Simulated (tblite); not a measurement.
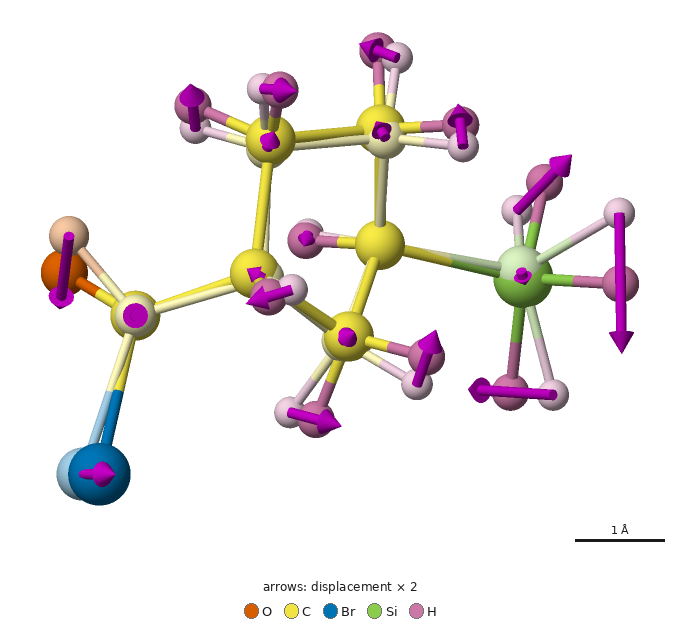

This is a relaxation of C6H11BrOSi. The starting structure is drawn faded, the final one solid; purple arrows show the displacements, 2 times their true length. The two geometries are superimposed by the best rigid fit.

The picture is a ball-and-stick view, seen at a tilt.

All numbers below come from GFN2-xTB geometry optimisation, gas phase in tblite 0.8.0. 

Q: What did the optimiser do to the structure, and how much energy did it gain?

A: The atom that moves furthest after the best rigid fit is an H atom (0.80 Å). By element the largest moves are H 0.80 Å, O 0.70 Å, Br 0.30 Å, C 0.20 Å, Si 0.11 Å. Some distances before and after: Br–C 1.910 → 1.987 Å, C–Si 1.842 → 1.905 Å, C–C 1.506 → 1.554 Å, C–O 1.226 → 1.179 Å. Among the angles between lasting bonds that change: O–C–C 114.9° → 130.8°, Br–C–C 122.1° → 111.2°, C–C–C 105.6° → 111.6°. Among other motions, torsion angles change about C–Si by about 35°. Over 101 geometry steps the energy falls by 19.5 kcal/mol. The run took 0.83 s on 1 thread of Arm Neoverse V2 (shared host).
